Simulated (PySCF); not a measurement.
**Excited-state calculation of C3HF5O2**

The run: excited-state calculation of C3HF5O2 (pentafluoropropionic acid). Method and program: TDDFT B97-2/Sadlej pVTZ, vertical, gas phase, core orbitals frozen in the response (PySCF 2.14.0).

Some settings of this run were made unusual or wrong on purpose. The geometry comes from this level: GFN2-xTB.

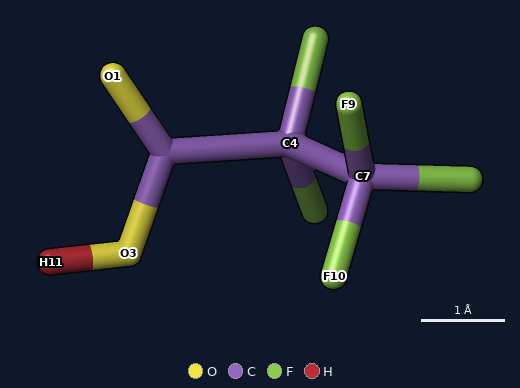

The input geometry (stick view, seen at a tilt; atoms are numbered from 1 in the order of the input). Bond lengths as drawn: C–C 1.56 Å, C–F 1.33 to 1.35 Å, C–O 1.19 to 1.31 Å and H–O 0.97 Å.

## Input
```
{"job": {"kind": "uv", "xc": "B97-2", "basis": "Sadlej pVTZ", "nstates": 6, "ntriplets": 2, "tda": false, "grid": 0, "scf": {"max_cycle": 87}}, "charge": 0, "multiplicity": 1}
O      1.803126    -0.789371     0.856333
C      1.185328    -0.304651    -0.036611
O      1.619124     0.555972    -0.931179
C     -0.326290    -0.599532    -0.279636
F     -0.642573    -1.830624     0.161396
F     -0.631868    -0.554284    -1.591150
C     -1.198647     0.443654     0.475021
F     -2.489083     0.299564     0.207369
F     -1.031404     0.328719     1.789802
F     -0.842977     1.683446     0.131740
H      2.560688     0.769777    -0.809049
```

The first line tells a small driver script what to run in PySCF; the rest is the geometry in Å.

Machine: 1 CPU thread, shared host.

Run as:
```bash
OMP_NUM_THREADS=1 python <driver script> task.json out
```

## Output
```
final grid: 11480 points
cycle   1  E = -764.1881192083  dE =  2.101e+00  |g| = 1.475e+00  |ddm| = 5.623e+00
cycle   2  E = -763.1389818556  dE =  1.049e+00  |g| = 2.881e+00  |ddm| = 5.655e+00
cycle   3  E = -764.5531952786  dE = -1.414e+00  |g| = 3.914e-01  |ddm| = 3.823e+00
cycle   4  E = -764.5766958263  dE = -2.350e-02  |g| = 1.842e-01  |ddm| = 5.340e-01
cycle   5  E = -764.5829159726  dE = -6.220e-03  |g| = 3.011e-02  |ddm| = 2.154e-01
cycle   6  E = -764.5830985380  dE = -1.826e-04  |g| = 8.562e-03  |ddm| = 6.198e-02
cycle   7  E = -764.5831110558  dE = -1.252e-05  |g| = 2.333e-03  |ddm| = 1.147e-02
cycle   8  E = -764.5831119546  dE = -8.988e-07  |g| = 5.583e-04  |ddm| = 3.097e-03
cycle   9  E = -764.5831120072  dE = -5.256e-08  |g| = 1.720e-04  |ddm| = 9.381e-04
cycle  10  E = -764.5831120121  dE = -4.930e-09  |g| = 5.809e-05  |ddm| = 2.495e-04
cycle  11  E = -764.5831120126  dE = -5.161e-10  |g| = 1.849e-05  |ddm| = 8.506e-05
converged SCF energy = -764.5831120126

Static polarisability (au): isotropic 48.980, principal 42.149 51.089 53.704

Singlet excitations
state   eV       nm        f      main configurations
  1   5.6418    219.8   0.00241   H->L 0.98
  2   7.4738    165.9   0.03747   H->L+1 0.89, H-1->L 0.09
  3   8.0595    153.8   0.01412   H-2->L 0.94
  4   8.3286    148.9   0.10582   H-1->L 0.64, H->L+3 0.11, H->L+2 0.09
  5   8.5610    144.8   0.00374   H-1->L+1 0.94
  6   8.7302    142.0   0.03844   H->L+2 0.44, H->L+3 0.28, H-1->L 0.18

Triplet excitations (Tamm-Dancoff, eV): 5.1359 6.0052
```

## What the run reported

| quantity | value |
| --- | --- |
| outcome | converged |
| total energy | −764.583112 hartree |
| HOMO | −8.92 eV |
| LUMO | −1.40 eV |
| dipole moment | 2.50 D |
| mean polarisability | 48.98 a.u. |
| lowest singlet excitation | 5.64 eV |
| wall time | 42 s |
| peak memory | 0.96 GiB |

## What went wrong

Some settings of this run were drawn to be unusual or wrong; see grid = 0. It converged; results that depend on the unusual settings are not reference values.

Hardware: one thread of Arm Neoverse V1. The machine was shared with other jobs.
